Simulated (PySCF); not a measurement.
C5H7FNP, SMILES `CCn1cpc(F)c1`.

Computed with PySCF, BHandHLYP/def2-SVP, geometry: GFN2-xTB. No frequency check shows the geometry to be a minimum. GFN2-xTB bond lengths at metals and heavier atoms can be off by up to 0.1 Å and shapes distorted, which carries into these values. Without diffuse functions Rydberg states are missing, so the states' numbers hold for this basis only.

Input script:

```python
import numpy as np
from pyscf import gto, scf, dft, tdscf
from pyscf.scf import atom_ks, atom_hf
from scipy.linalg import block_diag

def solve(mol, dm0=None, hcore=None):
    mf = (dft.UKS if mol.spin else dft.RKS)(mol, xc='bhandhlyp')
    mf.grids.level = 3
    mf = mf.density_fit(auxbasis='def2-universal-jkfit')
    mf.conv_tol, mf.max_cycle = 1e-8, 80
    if hcore is not None:
        mf.get_hcore = lambda *args: hcore
    mf.kernel(dm0)
    if not mf.converged:
        mf = mf.newton().run(mf.mo_coeff, mf.mo_occ, max_cycle=30)
    assert mf.converged, 'SCF not converged'
    return mf

mol = gto.M(atom='''
C      2.92433     0.32183    -0.75149
C      2.19130     0.14859     0.57755
N      0.77553    -0.03823     0.37262
C      0.20619    -1.24425     0.16648
P     -1.48020    -1.20666    -0.16062
C     -1.36393     0.54654    -0.01384
F     -2.40296     1.39193    -0.15224
C     -0.10274     0.98729     0.26576
H      2.54038     1.18720    -1.28638
H      2.78634    -0.55785    -1.37570
H      3.98704     0.46286    -0.57487
H      2.58274    -0.72331     1.10832
H      2.33829     1.03236     1.20383
H      0.82061    -2.12514     0.22433
H      0.21458     2.00404     0.40484
''', basis='def2-svp', charge=0, spin=0, verbose=4)
mf = solve(mol)
td = mf.TDDFT()
td.nstates, td.singlet, td.conv_tol = 4, True, 1e-5
td.kernel()
td.analyze()
x, y = np.array([p[0] for p in td.xy]), np.array([p[1] + 0 * p[0] for p in td.xy])
f, mu = td.oscillator_strength(), td.transition_dipole()
nto = [td.get_nto(state=i + 1, verbose=4) for i in range(len(td.e))]
# spherically averaged free atoms, for the promolecule
atm = atom_ks.get_atm_nrks(mol, xc='bhandhlyp')
pro = block_diag(*[(atm[a[0]][2] * atm[a[0]][3]) @ atm[a[0]][2].T for a in mol._atom])
np.savez('result.npz', e=td.e, f=f, ok=td.converged, w=[n[0] for n in nto], nto=[n[1] for n in nto], x=x, y=y, c=mf.mo_coeff, occ=mf.mo_occ, eps=mf.mo_energy, pro=pro, mu=mu)
```

Run with:

```sh
OMP_NUM_THREADS=1 python input.py
```

The run took 30 min on 1 thread of AMD EPYC (Zen 3), on a shared host, peak memory 1 GiB.

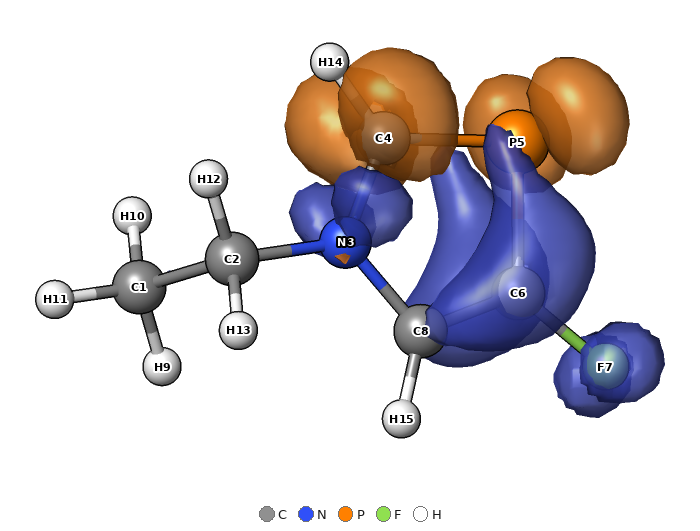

Unrelaxed difference density of S₂ less the ground state (full linear response singlet states), ±0.02 e/Å³; orange: gain, blue: loss.

> How does the charge move on excitation?

0.45 e is displaced in all, of which about 0.3 e passes between atoms: C6 (0.18 e) and F7 (0.07 e) lose electrons and C4 (0.18 e) and P5 (0.10 e) gain them. The state: 5.92 eV (209 nm), f = 0.083; the leading pair carries 86 %; hole on C6 (26 %), P5 (23 %) and N3 (16 %), electron on P5 (33 %), C4 (26 %) and N3 (13 %); their centroids lie 0.8 Å apart.
